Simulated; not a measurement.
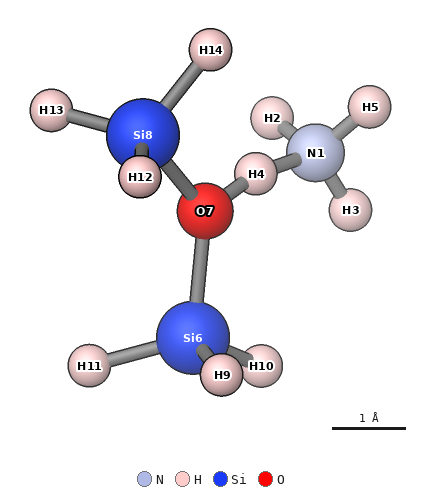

*The structure as given in the input (ball-and-stick view, seen at a tilt; atoms are numbered from 1 in the order of the input).*

## Molecular dynamics of Si2NH10O (charge +1) (part 1 of 6)

The run: molecular dynamics of Si2NH10O, charge +1. Method and program: RKS PBE-D4/STO-3G.

It belongs to a series of runs on one base structure; here: dynamics from the last frame of an earlier run. Figures and captions count atoms from 1; the log counts them from 0 in places.

## Output
```
Engine: dft, x86_64-unknown-linux-gnu
Functional definition: PBE
  parameter kappa = 0.804
  parameter beta = 0.06672455060314922
  exchange = pbe_x(kappa = kappa, mu = beta*pi^2/3)
  correlation = pbe_c(beta = beta)
these checks for a lower state are left out or cut short: stability, starts, cluster_reference, orbital_swaps, neighbouring_geometries, increment
512 factors; integrals over basis functions are off by at most 1.3e-5 eV
mean field evaluation 1: about -19203.9544 eV, gradient 3.6e1 eV
mean field evaluation 2: about -19197.6261 eV, gradient 6.3e1 eV
mean field evaluation 4: about -19207.8921 eV, gradient 2.7e0 eV
mean field evaluation 8: about -19207.8288 eV, gradient 2.9e-2 eV
mean field -19207.82875361 eV, -705.8746871611 hartree, gradient 3.8e-6 eV, S^2 0.000000; 0 other end points of the search recorded, 0 dependent functions left out
the calculation of the forces begins
reference -19207.82878103 eV, -705.8746881689 hartree; 26, 26 occupied and 12, 12 virtual orbitals, 512 factors
md step     0: t =     0.00 fs  T =   700.0 K  F+E_penalty+E_count = -19208.06564763 eV  E_kin = 1.085784 eV  conserved = -19206.97986363 eV  (13 SCF iters)
these checks for a lower state are left out or cut short: stability, starts, cluster_reference, orbital_swaps, neighbouring_geometries, increment
512 factors; integrals over basis functions are off by at most 1.3e-5 eV
mean field evaluation 16: about -19207.9115 eV, gradient 5.0e-1 eV
mean field -19207.83133669 eV, -705.8747820878 hartree, gradient 2.7e-6 eV, S^2 0.000000; 0 other end points of the search recorded, 0 dependent functions left out
the calculation of the forces begins
reference -19207.83136412 eV, -705.8747830956 hartree; 26, 26 occupied and 12, 12 virtual orbitals, 512 factors
md step     1: t =     0.50 fs  T =   701.7 K  F+E_penalty+E_count = -19208.06820424 eV  E_kin = 1.088347 eV  conserved = -19206.97985759 eV  (19 SCF iters)
[... from here on the SCF iterations and repeated set-up lines of each step are left out, up to the last step ...]
md step     2: t =     1.00 fs  T =   698.7 K  F+E_penalty+E_count = -19208.06353807 eV  E_kin = 1.083701 eV  conserved = -19206.97983708 eV  (19 SCF iters)
md step     3: t =     1.50 fs  T =   691.3 K  F+E_penalty+E_count = -19208.05211530 eV  E_kin = 1.072268 eV  conserved = -19206.97984758 eV  (19 SCF iters)
md step     4: t =     2.00 fs  T =   680.0 K  F+E_penalty+E_count = -19208.03460154 eV  E_kin = 1.054761 eV  conserved = -19206.97984034 eV  (19 SCF iters)
md step     5: t =     2.50 fs  T =   665.3 K  F+E_penalty+E_count = -19208.01174411 eV  E_kin = 1.031906 eV  conserved = -19206.97983854 eV  (19 SCF iters)
md step     6: t =     3.00 fs  T =   647.6 K  F+E_penalty+E_count = -19207.98427553 eV  E_kin = 1.004430 eV  conserved = -19206.97984561 eV  (13 SCF iters)
md step     7: t =     3.50 fs  T =   627.3 K  F+E_penalty+E_count = -19207.95284066 eV  E_kin = 0.972999 eV  conserved = -19206.97984160 eV  (13 SCF iters)
md step     8: t =     4.00 fs  T =   604.8 K  F+E_penalty+E_count = -19207.91799700 eV  E_kin = 0.938157 eV  conserved = -19206.97984042 eV  (13 SCF iters)
md step     9: t =     4.50 fs  T =   580.5 K  F+E_penalty+E_count = -19207.88025388 eV  E_kin = 0.900411 eV  conserved = -19206.97984272 eV  (13 SCF iters)
md step    10: t =     5.00 fs  T =   554.6 K  F+E_penalty+E_count = -19207.84015884 eV  E_kin = 0.860315 eV  conserved = -19206.97984390 eV  (12 SCF iters)
md step    11: t =     5.50 fs  T =   527.7 K  F+E_penalty+E_count = -19207.79841961 eV  E_kin = 0.818576 eV  conserved = -19206.97984329 eV  (12 SCF iters)
md step    12: t =     6.00 fs  T =   500.4 K  F+E_penalty+E_count = -19207.75600692 eV  E_kin = 0.776166 eV  conserved = -19206.97984065 eV  (12 SCF iters)
md step    13: t =     6.50 fs  T =   473.4 K  F+E_penalty+E_count = -19207.71420892 eV  E_kin = 0.734364 eV  conserved = -19206.97984527 eV  (12 SCF iters)
md step    14: t =     7.00 fs  T =   447.9 K  F+E_penalty+E_count = -19207.67463227 eV  E_kin = 0.694786 eV  conserved = -19206.97984587 eV  (12 SCF iters)
md step    15: t =     7.50 fs  T =   425.0 K  F+E_penalty+E_count = -19207.63911397 eV  E_kin = 0.659274 eV  conserved = -19206.97984043 eV  (12 SCF iters)
md step    16: t =     8.00 fs  T =   406.0 K  F+E_penalty+E_count = -19207.60956399 eV  E_kin = 0.629717 eV  conserved = -19206.97984666 eV  (12 SCF iters)
md step    17: t =     8.50 fs  T =   391.9 K  F+E_penalty+E_count = -19207.58776356 eV  E_kin = 0.607916 eV  conserved = -19206.97984713 eV  (12 SCF iters)
md step    18: t =     9.00 fs  T =   383.8 K  F+E_penalty+E_count = -19207.57513707 eV  E_kin = 0.595297 eV  conserved = -19206.97983993 eV  (12 SCF iters)
md step    19: t =     9.50 fs  T =   382.1 K  F+E_penalty+E_count = -19207.57255254 eV  E_kin = 0.592705 eV  conserved = -19206.97984758 eV  (12 SCF iters)
md step    20: t =    10.00 fs  T =   387.0 K  F+E_penalty+E_count = -19207.58017498 eV  E_kin = 0.600327 eV  conserved = -19206.97984801 eV  (12 SCF iters)
md step    21: t =    10.50 fs  T =   398.1 K  F+E_penalty+E_count = -19207.59740730 eV  E_kin = 0.617567 eV  conserved = -19206.97984050 eV  (12 SCF iters)
md step    22: t =    11.00 fs  T =   414.6 K  F+E_penalty+E_count = -19207.62292026 eV  E_kin = 0.643074 eV  conserved = -19206.97984651 eV  (12 SCF iters)
md step    23: t =    11.50 fs  T =   435.1 K  F+E_penalty+E_count = -19207.65477115 eV  E_kin = 0.674924 eV  conserved = -19206.97984679 eV  (12 SCF iters)
md step    24: t =    12.00 fs  T =   458.2 K  F+E_penalty+E_count = -19207.69059072 eV  E_kin = 0.710750 eV  conserved = -19206.97984028 eV  (12 SCF iters)
md step    25: t =    12.50 fs  T =   482.2 K  F+E_penalty+E_count = -19207.72780654 eV  E_kin = 0.747962 eV  conserved = -19206.97984460 eV  (12 SCF iters)
md step    26: t =    13.00 fs  T =   505.5 K  F+E_penalty+E_count = -19207.76386985 eV  E_kin = 0.784025 eV  conserved = -19206.97984509 eV  (12 SCF iters)
md step    27: t =    13.50 fs  T =   526.5 K  F+E_penalty+E_count = -19207.79645914 eV  E_kin = 0.816620 eV  conserved = -19206.97983956 eV  (12 SCF iters)
md step    28: t =    14.00 fs  T =   544.0 K  F+E_penalty+E_count = -19207.82364316 eV  E_kin = 0.843801 eV  conserved = -19206.97984220 eV  (13 SCF iters)
md step    29: t =    14.50 fs  T =   557.1 K  F+E_penalty+E_count = -19207.84397948 eV  E_kin = 0.864136 eV  conserved = -19206.97984311 eV  (13 SCF iters)
md step    30: t =    15.00 fs  T =   565.2 K  F+E_penalty+E_count = -19207.85656708 eV  E_kin = 0.876727 eV  conserved = -19206.97983974 eV  (13 SCF iters)
md step    31: t =    15.50 fs  T =   568.1 K  F+E_penalty+E_count = -19207.86104906 eV  E_kin = 0.881208 eV  conserved = -19206.97984066 eV  (13 SCF iters)
md step    32: t =    16.00 fs  T =   565.9 K  F+E_penalty+E_count = -19207.85756795 eV  E_kin = 0.877726 eV  conserved = -19206.97984183 eV  (13 SCF iters)
md step    33: t =    16.50 fs  T =   558.9 K  F+E_penalty+E_count = -19207.84670308 eV  E_kin = 0.866862 eV  conserved = -19206.97984076 eV  (13 SCF iters)
md step    34: t =    17.00 fs  T =   547.7 K  F+E_penalty+E_count = -19207.82938984 eV  E_kin = 0.849550 eV  conserved = -19206.97984006 eV  (13 SCF iters)
md step    35: t =    17.50 fs  T =   533.2 K  F+E_penalty+E_count = -19207.80682767 eV  E_kin = 0.826987 eV  conserved = -19206.97984083 eV  (13 SCF iters)
md step    36: t =    18.00 fs  T =   516.1 K  F+E_penalty+E_count = -19207.78039536 eV  E_kin = 0.800554 eV  conserved = -19206.97984127 eV  (13 SCF iters)
md step    37: t =    18.50 fs  T =   497.5 K  F+E_penalty+E_count = -19207.75156790 eV  E_kin = 0.771729 eV  conserved = -19206.97983920 eV  (13 SCF iters)
md step    38: t =    19.00 fs  T =   478.4 K  F+E_penalty+E_count = -19207.72184204 eV  E_kin = 0.742003 eV  conserved = -19206.97983939 eV  (12 SCF iters)
md step    39: t =    19.50 fs  T =   459.6 K  F+E_penalty+E_count = -19207.69267699 eV  E_kin = 0.712836 eV  conserved = -19206.97984113 eV  (12 SCF iters)
md step    40: t =    20.00 fs  T =   442.0 K  F+E_penalty+E_count = -19207.66543882 eV  E_kin = 0.685600 eV  conserved = -19206.97983833 eV  (12 SCF iters)
md step    41: t =    20.50 fs  T =   426.5 K  F+E_penalty+E_count = -19207.64136008 eV  E_kin = 0.661521 eV  conserved = -19206.97983916 eV  (12 SCF iters)
md step    42: t =    21.00 fs  T =   413.7 K  F+E_penalty+E_count = -19207.62150657 eV  E_kin = 0.641665 eV  conserved = -19206.97984173 eV  (12 SCF iters)
md step    43: t =    21.50 fs  T =   404.2 K  F+E_penalty+E_count = -19207.60675145 eV  E_kin = 0.626913 eV  conserved = -19206.97983866 eV  (12 SCF iters)
md step    44: t =    22.00 fs  T =   398.4 K  F+E_penalty+E_count = -19207.59775483 eV  E_kin = 0.617916 eV  conserved = -19206.97983923 eV  (13 SCF iters)
md step    45: t =    22.50 fs  T =   396.6 K  F+E_penalty+E_count = -19207.59494703 eV  E_kin = 0.615106 eV  conserved = -19206.97984149 eV  (13 SCF iters)
md step    46: t =    23.00 fs  T =   398.9 K  F+E_penalty+E_count = -19207.59851709 eV  E_kin = 0.618678 eV  conserved = -19206.97983879 eV  (13 SCF iters)
md step    47: t =    23.50 fs  T =   405.2 K  F+E_penalty+E_count = -19207.60839981 eV  E_kin = 0.628561 eV  conserved = -19206.97983839 eV  (13 SCF iters)
md step    48: t =    24.00 fs  T =   415.5 K  F+E_penalty+E_count = -19207.62427446 eV  E_kin = 0.644433 eV  conserved = -19206.97984103 eV  (13 SCF iters)
md step    49: t =    24.50 fs  T =   429.2 K  F+E_penalty+E_count = -19207.64555817 eV  E_kin = 0.665719 eV  conserved = -19206.97983901 eV  (13 SCF iters)
md step    50: t =    25.00 fs  T =   445.9 K  F+E_penalty+E_count = -19207.67141916 eV  E_kin = 0.691580 eV  conserved = -19206.97983897 eV  (13 SCF iters)
md step    51: t =    25.50 fs  T =   464.8 K  F+E_penalty+E_count = -19207.70079476 eV  E_kin = 0.720954 eV  conserved = -19206.97984090 eV  (13 SCF iters)
md step    52: t =    26.00 fs  T =   485.2 K  F+E_penalty+E_count = -19207.73242726 eV  E_kin = 0.752588 eV  conserved = -19206.97983968 eV  (12 SCF iters)
md step    53: t =    26.50 fs  T =   506.1 K  F+E_penalty+E_count = -19207.76492227 eV  E_kin = 0.785083 eV  conserved = -19206.97983907 eV  (12 SCF iters)
md step    54: t =    27.00 fs  T =   526.7 K  F+E_penalty+E_count = -19207.79682480 eV  E_kin = 0.816985 eV  conserved = -19206.97984015 eV  (12 SCF iters)
md step    55: t =    27.50 fs  T =   546.0 K  F+E_penalty+E_count = -19207.82671860 eV  E_kin = 0.846879 eV  conserved = -19206.97983962 eV  (12 SCF iters)
md step    56: t =    28.00 fs  T =   563.1 K  F+E_penalty+E_count = -19207.85334407 eV  E_kin = 0.873505 eV  conserved = -19206.97983862 eV  (12 SCF iters)
md step    57: t =    28.50 fs  T =   577.6 K  F+E_penalty+E_count = -19207.87572042 eV  E_kin = 0.895880 eV  conserved = -19206.97983999 eV  (12 SCF iters)
md step    58: t =    29.00 fs  T =   588.9 K  F+E_penalty+E_count = -19207.89326064 eV  E_kin = 0.913420 eV  conserved = -19206.97984054 eV  (12 SCF iters)
md step    59: t =    29.50 fs  T =   597.0 K  F+E_penalty+E_count = -19207.90586205 eV  E_kin = 0.926023 eV  conserved = -19206.97983916 eV  (12 SCF iters)
md step    60: t =    30.00 fs  T =   602.2 K  F+E_penalty+E_count = -19207.91394579 eV  E_kin = 0.934105 eV  conserved = -19206.97984031 eV  (12 SCF iters)
md step    61: t =    30.50 fs  T =   605.1 K  F+E_penalty+E_count = -19207.91842496 eV  E_kin = 0.938584 eV  conserved = -19206.97984083 eV  (12 SCF iters)
md step    62: t =    31.00 fs  T =   606.5 K  F+E_penalty+E_count = -19207.92059564 eV  E_kin = 0.940756 eV  conserved = -19206.97984009 eV  (12 SCF iters)
md step    63: t =    31.50 fs  T =   607.4 K  F+E_penalty+E_count = -19207.92194923 eV  E_kin = 0.942108 eV  conserved = -19206.97984158 eV  (12 SCF iters)
md step    64: t =    32.00 fs  T =   608.7 K  F+E_penalty+E_count = -19207.92393586 eV  E_kin = 0.944094 eV  conserved = -19206.97984143 eV  (12 SCF iters)
md step    65: t =    32.50 fs  T =   611.1 K  F+E_penalty+E_count = -19207.92770576 eV  E_kin = 0.947865 eV  conserved = -19206.97984065 eV  (12 SCF iters)
md step    66: t =    33.00 fs  T =   615.1 K  F+E_penalty+E_count = -19207.93389732 eV  E_kin = 0.954054 eV  conserved = -19206.97984327 eV  (12 SCF iters)
md step    67: t =    33.50 fs  T =   620.6 K  F+E_penalty+E_count = -19207.94250872 eV  E_kin = 0.962667 eV  conserved = -19206.97984180 eV  (12 SCF iters)
md step    68: t =    34.00 fs  T =   627.3 K  F+E_penalty+E_count = -19207.95288178 eV  E_kin = 0.973041 eV  conserved = -19206.97984055 eV  (13 SCF iters)
md step    69: t =    34.50 fs  T =   634.4 K  F+E_penalty+E_count = -19207.96381491 eV  E_kin = 0.983971 eV  conserved = -19206.97984366 eV  (13 SCF iters)
md step    70: t =    35.00 fs  T =   640.8 K  F+E_penalty+E_count = -19207.97376648 eV  E_kin = 0.993926 eV  conserved = -19206.97984004 eV  (13 SCF iters)
md step    71: t =    35.50 fs  T =   645.5 K  F+E_penalty+E_count = -19207.98110884 eV  E_kin = 1.001270 eV  conserved = -19206.97983906 eV  (13 SCF iters)
md step    72: t =    36.00 fs  T =   647.6 K  F+E_penalty+E_count = -19207.98438429 eV  E_kin = 1.004541 eV  conserved = -19206.97984292 eV  (13 SCF iters)
md step    73: t =    36.50 fs  T =   646.4 K  F+E_penalty+E_count = -19207.98251510 eV  E_kin = 1.002676 eV  conserved = -19206.97983919 eV  (13 SCF iters)
md step    74: t =    37.00 fs  T =   641.5 K  F+E_penalty+E_count = -19207.97493571 eV  E_kin = 0.995097 eV  conserved = -19206.97983900 eV  (13 SCF iters)
md step    75: t =    37.50 fs  T =   633.0 K  F+E_penalty+E_count = -19207.96165287 eV  E_kin = 0.981809 eV  conserved = -19206.97984344 eV  (13 SCF iters)
md step    76: t =    38.00 fs  T =   621.1 K  F+E_penalty+E_count = -19207.94322455 eV  E_kin = 0.963386 eV  conserved = -19206.97983898 eV  (13 SCF iters)
md step    77: t =    38.50 fs  T =   606.6 K  F+E_penalty+E_count = -19207.92068593 eV  E_kin = 0.940847 eV  conserved = -19206.97983921 eV  (13 SCF iters)
md step    78: t =    39.00 fs  T =   590.3 K  F+E_penalty+E_count = -19207.89543945 eV  E_kin = 0.915596 eV  conserved = -19206.97984350 eV  (13 SCF iters)
md step    79: t =    39.50 fs  T =   573.3 K  F+E_penalty+E_count = -19207.86912589 eV  E_kin = 0.889286 eV  conserved = -19206.97983943 eV  (13 SCF iters)
md step    80: t =    40.00 fs  T =   556.8 K  F+E_penalty+E_count = -19207.84349423 eV  E_kin = 0.863654 eV  conserved = -19206.97983986 eV  (13 SCF iters)
md step    81: t =    40.50 fs  T =   541.8 K  F+E_penalty+E_count = -19207.82027646 eV  E_kin = 0.840433 eV  conserved = -19206.97984317 eV  (12 SCF iters)
md step    82: t =    41.00 fs  T =   529.4 K  F+E_penalty+E_count = -19207.80107200 eV  E_kin = 0.821232 eV  conserved = -19206.97984013 eV  (13 SCF iters)
md step    83: t =    41.50 fs  T =   520.5 K  F+E_penalty+E_count = -19207.78725272 eV  E_kin = 0.807411 eV  conserved = -19206.97984153 eV  (13 SCF iters)
md step    84: t =    42.00 fs  T =   515.8 K  F+E_penalty+E_count = -19207.77987778 eV  E_kin = 0.800035 eV  conserved = -19206.97984326 eV  (13 SCF iters)
md step    85: t =    42.50 fs  T =   515.6 K  F+E_penalty+E_count = -19207.77963458 eV  E_kin = 0.799793 eV  conserved = -19206.97984135 eV  (13 SCF iters)
md step    86: t =    43.00 fs  T =   520.2 K  F+E_penalty+E_count = -19207.78680005 eV  E_kin = 0.806958 eV  conserved = -19206.97984181 eV  (13 SCF iters)
md step    87: t =    43.50 fs  T =   529.5 K  F+E_penalty+E_count = -19207.80122024 eV  E_kin = 0.821379 eV  conserved = -19206.97984152 eV  (13 SCF iters)
md step    88: t =    44.00 fs  T =   543.1 K  F+E_penalty+E_count = -19207.82231580 eV  E_kin = 0.842474 eV  conserved = -19206.97984229 eV  (13 SCF iters)
md step    89: t =    44.50 fs  T =   560.4 K  F+E_penalty+E_count = -19207.84911316 eV  E_kin = 0.869271 eV  conserved = -19206.97984262 eV  (13 SCF iters)
md step    90: t =    45.00 fs  T =   580.5 K  F+E_penalty+E_count = -19207.88029380 eV  E_kin = 0.900454 eV  conserved = -19206.97984023 eV  (13 SCF iters)
md step    91: t =    45.50 fs  T =   602.4 K  F+E_penalty+E_count = -19207.91425891 eV  E_kin = 0.934416 eV  conserved = -19206.97984284 eV  (13 SCF iters)
md step    92: t =    46.00 fs  T =   624.9 K  F+E_penalty+E_count = -19207.94921531 eV  E_kin = 0.969372 eV  conserved = -19206.97984292 eV  (12 SCF iters)
md step    93: t =    46.50 fs  T =   646.9 K  F+E_penalty+E_count = -19207.98326413 eV  E_kin = 1.003426 eV  conserved = -19206.97983854 eV  (12 SCF iters)
md step    94: t =    47.00 fs  T =   667.0 K  F+E_penalty+E_count = -19208.01449530 eV  E_kin = 1.034652 eV  conserved = -19206.97984317 eV  (12 SCF iters)
md step    95: t =    47.50 fs  T =   684.2 K  F+E_penalty+E_count = -19208.04108890 eV  E_kin = 1.061245 eV  conserved = -19206.97984340 eV  (12 SCF iters)
md step    96: t =    48.00 fs  T =   697.3 K  F+E_penalty+E_count = -19208.06140068 eV  E_kin = 1.081567 eV  conserved = -19206.97983393 eV  (13 SCF iters)
md step    97: t =    48.50 fs  T =   705.4 K  F+E_penalty+E_count = -19208.07406486 eV  E_kin = 1.094224 eV  conserved = -19206.97984052 eV  (13 SCF iters)
md step    98: t =    49.00 fs  T =   708.0 K  F+E_penalty+E_count = -19208.07804969 eV  E_kin = 1.098209 eV  conserved = -19206.97984020 eV  (13 SCF iters)
md step    99: t =    49.50 fs  T =   704.6 K  F+E_penalty+E_count = -19208.07273305 eV  E_kin = 1.092899 eV  conserved = -19206.97983358 eV  (13 SCF iters)
md step   100: t =    50.00 fs  T =   695.0 K  F+E_penalty+E_count = -19208.05794250 eV  E_kin = 1.078102 eV  conserved = -19206.97984077 eV  (13 SCF iters)
md step   101: t =    50.50 fs  T =   679.6 K  F+E_penalty+E_count = -19208.03397984 eV  E_kin = 1.054140 eV  conserved = -19206.97983994 eV  (13 SCF iters)
md step   102: t =    51.00 fs  T =   658.7 K  F+E_penalty+E_count = -19208.00161855 eV  E_kin = 1.021785 eV  conserved = -19206.97983383 eV  (13 SCF iters)
md step   103: t =    51.50 fs  T =   633.2 K  F+E_penalty+E_count = -19207.96206935 eV  E_kin = 0.982228 eV  conserved = -19206.97984108 eV  (13 SCF iters)
md step   104: t =    52.00 fs  T =   604.1 K  F+E_penalty+E_count = -19207.91692186 eV  E_kin = 0.937081 eV  conserved = -19206.97984087 eV  (13 SCF iters)
md step   105: t =    52.50 fs  T =   572.6 K  F+E_penalty+E_count = -19207.86804987 eV  E_kin = 0.888215 eV  conserved = -19206.97983478 eV  (13 SCF iters)
md step   106: t =    53.00 fs  T =   540.0 K  F+E_penalty+E_count = -19207.81749582 eV  E_kin = 0.837656 eV  conserved = -19206.97983986 eV  (13 SCF iters)
md step   107: t =    53.50 fs  T =   507.7 K  F+E_penalty+E_count = -19207.76733143 eV  E_kin = 0.787492 eV  conserved = -19206.97983987 eV  (13 SCF iters)
md step   108: t =    54.00 fs  T =   476.9 K  F+E_penalty+E_count = -19207.71951201 eV  E_kin = 0.739676 eV  conserved = -19206.97983591 eV  (13 SCF iters)
md step   109: t =    54.50 fs  T =   448.6 K  F+E_penalty+E_count = -19207.67574675 eV  E_kin = 0.695907 eV  conserved = -19206.97983952 eV  (13 SCF iters)
```

The PBE-D4/STO-3G dynamics run behind this (14 atoms in its input) took 5.9 min of wall time on one thread of AMD EPYC 7B13 (Zen 3), with a peak memory of 0.11 GiB. Command: `dft run input.yaml --threads 1 --pin off --max-ram 2048MiB --backend cpu --events-out ev --progress --plain --runs-dir out`. The host was shared, and the program was a development build.
